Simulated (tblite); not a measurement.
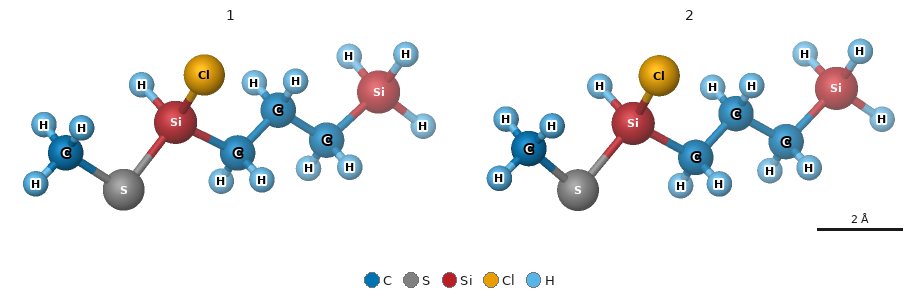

Two geometries of C4H13ClSSi2, drawn at one scale. One is the start of a relaxation, the other its converged end. Style: ball-and-stick. Shown at a tilt.

The calculation used GFN2-xTB geometry optimisation, gas phase (tblite). 

### Which one is relaxed?

Structure 2 is the relaxed one. An H atom moves most after the best rigid fit: 0.28 Å. Largest moves by element: H 0.28 Å, S 0.19 Å, Cl 0.16 Å, C 0.14 Å, Si 0.11 Å. Some distances before and after: Cl–Si 2.062 → 2.026 Å, C–Si 1.871 → 1.902 Å, H–Si 1.486 → 1.465 Å, S–Si 2.137 → 2.151 Å. Bond angles that change, for instance: Si–C–C 116.3° → 112.5°, C–S–Si 103.4° → 99.6°, C–Si–H 111.1° → 113.5°. After 91 geometry steps the energy has fallen by 2.27 kcal/mol.

The GFN2-xTB geometry optimisation behind this (21 atoms in its input) took 4.2 s on one thread of AMD EPYC, with a peak memory of 0.18 GiB. The host was shared, so the time is rough.
